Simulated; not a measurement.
# Single-point calculation of TaAgS₂ (part 1 of 2)

TaAgS₂ (R-3m, 4 atoms in the cell), computed with DFT LDA+U, scalar-relativistic, plane waves, PAW, Ueff = 3 eV on Ta atom 2 d, spin-polarised.

The structure was built on a prototype by a generator; it need not be a known phase. It belongs to a series of runs on one base structure; here: ferromagnetic start, free, natural orbitals of the symmetric run filled by rank. Figures and captions count atoms from 1; the log counts them from 0 in places.

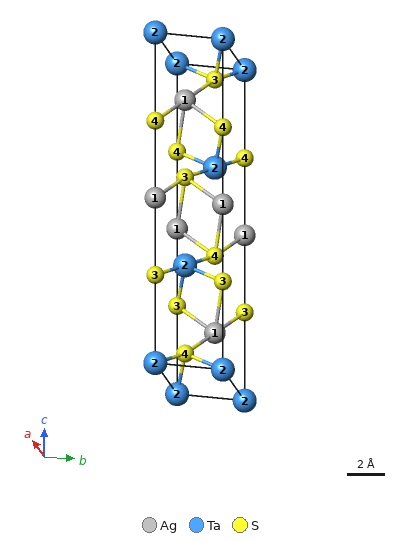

The structure (ball-and-stick view of the cell 3 times as large as that of the calculation, set on its symmetry axes, seen at an oblique angle; atoms are numbered from 1 in the order of the input). An atom can appear more than once, as a periodic image. Near neighbours in the periodic cell (some may lie outside the picture): Ag has 6 S at 3.01 Å; Ta has 6 S at 2.59 Å; S has 3 Ag at 3.01 Å and 3 Ta at 2.59 Å.

### Results in brief

| quantity | value |
| --- | --- |
| outcome | converged |
| space group (tolerance 0.01 Å) | R-3m (166) |
| electrons treated | 44 |
| free energy | −18877.3530 eV |
| Fermi energy | 10.169 eV |
| gap on the k-point mesh | none (metallic) |
| net moment of the cell | 1.99 μB |
| integrated absolute moment | 2.08 μB |
| pressure | −9.42 GPa |
| largest force (length of the vector) | 0.359 eV/Å |
| hardware | 2 threads of Intel Xeon (Sapphire Rapids), 16 GiB of memory available, shared host |
| wall time | 13 s (CPU time 25 s) |
| peak memory | 0.54 GiB |

### Notes

Spin–orbit coupling is left out, which matters for Ta. The cell is under a tension of 9.4 GPa at this level, so it is not at its equilibrium volume.

### Input
```yaml
crystal:
  lattice:
    - [1.89823089, 1.09594412, 6.8913025]
    - [-1.89823089, 1.09594412, 6.8913025]
    - [0.0, -2.19188823, 6.8913025]
  atoms:
    - { symbol: Ag, position: [0.5, 0.5, 0.5] }
    - { symbol: Ta, position: [0.0, 0.0, 0.0], spin: 2.0 }
    - { symbol: S, position: [0.2667, 0.2667, 0.2667] }
    - { symbol: S, position: [0.7333, 0.7333, 0.7333] }
basis:
  ecutwfc: 420
  ecutrho_ratio: 4
kpoints:
  mp_grid: { grid: [6, 6, 6] }
hamiltonian:
  xc: lda
  hubbard:
    sites:
      - { site: 1, l: d, u_eff: 3.0, starting_ns: [{ spin: up, occupation_matrix: s1up }, { spin: down, occupation_matrix: s1down }] }
    occupation_matrices:
      s1up:
        matrix:
          - [0.02, 0.0, 0.0, 0.0, 0.0]
          - [0.0, 0.37243, 0.0, 0.0, 0.45891]
          - [0.0, 0.0, 0.37243, 0.45891, 0.0]
          - [0.0, 0.0, 0.45891, 0.61757, 0.0]
          - [0.0, 0.45891, 0.0, 0.0, 0.61757]
      s1down:
        matrix:
          - [0.02, 0.0, 0.0, 0.0, 0.0]
          - [0.0, 0.02, 0.0, 0.0, 0.0]
          - [0.0, 0.0, 0.02, 0.0, 0.0]
          - [0.0, 0.0, 0.0, 0.02, 0.0]
          - [0.0, 0.0, 0.0, 0.0, 0.02]
    ns_hold: { iters: 10 }
scf:
  occupations: { method: gaussian, width: 0.05 }
  lower_state_search: "off"
  max_iter: 150
output:
  forces: true
  stress: true
  eigenvalues: true
  populations: true
  hubbard: { sites: [{ site: 1, l: d }] }
  write_density: true
  write_potential: true
  elf: true
  volumetric_format: npy
magnetization:
  spin_polarized: true
```

Run as:
```bash
dft run input.yaml --threads 2 --pin off --max-ram 3072MiB --backend cpu --events-out ev --progress --plain --runs-dir out
```

### What the program printed
```
basis.fft_grid_basis auto: the FFT boxes are laid along the combinations [[1, -1, 0], [0, 1, 0], [0, -1, 1]] of the cell's own vectors, 3.796, 7.231 and 3.796 Å long. The dense box has 27×50×27 points. Along the cell's own vectors, as sized, it would have 50×50×50, 3.43 times as many. Of the 12 symmetry operations that the crystal satisfies within crystal.symmetry.tolerance (time reversal apart; of a slab, those that keep its plane) the dense box along the cell's own vectors carries 12, and the one as laid loses 8 of those. basis.fft_grid_basis: typed keeps the cell's own vectors: state it where this run's energies or levels are differenced outside the engine with another run's, or held beside a run that keeps those vectors. Those combinations have planes normal to reciprocal vector 3, as the cell's own vectors have. Each planar average written beside output.write_density, output.write_potential has a row for each plane of the box: 27. The volumetric files lie along those combinations, not along the cell's own vectors: a cube or XSF file states them, and fields.json those of NumPy files.
Ag: projections on atomic orbitals take those of the free atom [Ar 3d10] 4s2 4p6 4d10 5s1, of charge +0.00 (hamiltonian.pseudopotentials.projection_atoms); the dataset's partial waves leave at most 1.2e-5 of an orbital's norm unspanned inside its sphere
Ta: projections on atomic orbitals take those of the free atom [Kr 4d10 4f14] 5s2 5p6 5d3 6s2, of charge +0.00 (hamiltonian.pseudopotentials.projection_atoms); the dataset's partial waves leave at most 6.0e-5 of an orbital's norm unspanned inside its sphere
S: projections on atomic orbitals take those of the free atom [Ne] 3s2 3p4, of charge +0.00 (hamiltonian.pseudopotentials.projection_atoms); the dataset's partial waves leave at most 1.6e-7 of an orbital's norm unspanned inside its sphere
Engine: dft, x86_64-unknown-linux-gnu
Pseudopotentials: kind: paw
Pseudopotential: Ag, paw, valence charge 19, recommended cutoff 420 eV (normal), Ag.paw
Pseudopotential: Ta, paw, valence charge 13, recommended cutoff 420 eV (normal), Ta.paw
Pseudopotential: S, paw, valence charge 6, recommended cutoff 420 eV (normal), S.paw
Functional definition: SPW92
  exchange = slater_x
  correlation = pw_c
Crystal: 4 atoms, lattice volume = 86.018 Å³
Basis set: ecut = 420 eV, 1679 PW (Γ), FFT grids on a1−a2, a2, −a2+a3
Bands: 28, of which v1, the nominal top of the filled ones, is band 22 counted from 1 (21 counted from 0)
Symmetry: 12 space group operations
Space group: R-3m (ITA 166), of the structure as read, at distance tolerance 4.4e-5 Å
Magnetic group: BNS 166.97 (UNI 1327), of the structure as read, at distance tolerance 4.4e-5 Å
k-points: 32 of 216
Non-local potential: Ag, projectors of the file, l = 0: 3, l = 1: 2, l = 2: 2, l = 3: 1
Non-local potential: Ta, projectors of the file, l = 0: 3, l = 1: 2, l = 2: 2, l = 3: 1
Non-local potential: S, projectors of the file, l = 0: 2, l = 1: 2, l = 2: 2
PAW form: soft (Blöchl's): semilocal exchange-correlation on the pseudo side does not see the compensation charge
PAW frozen core: Ag, regenerated for the run's functional, and the local potential with it (the file was generated under x = pbe(κ = 0.804, μ = 0.2195149727645171), c = pbe(β = 0.06672455060314922))
PAW frozen core: Ta, regenerated for the run's functional, and the local potential with it (the file was generated under x = pbe(κ = 0.804, μ = 0.2195149727645171), c = pbe(β = 0.06672455060314922))
PAW frozen core: S, regenerated for the run's functional, and the local potential with it (the file was generated under x = pbe(κ = 0.804, μ = 0.2195149727645171), c = pbe(β = 0.06672455060314922))
PAW one-centre angular grid: Ag, 590 points (default); XC on 64 Gauss nodes
PAW one-centre angular grid: Ta, 590 points (default); XC on 64 Gauss nodes
PAW one-centre angular grid: S, 110 points (default); XC on 64 Gauss nodes
Initial density: superposition of atomic densities (chi_scale 0.1, normalization cell, long waves kept (reshape's long-wave potential 0.14 eV rms))
Starting moments: Σ|m| = 2 μB on 1 of 4 sites
Initial wavefunctions: pseudopotential atomic-orbital guess
Functional: x = slater, c = lda
```
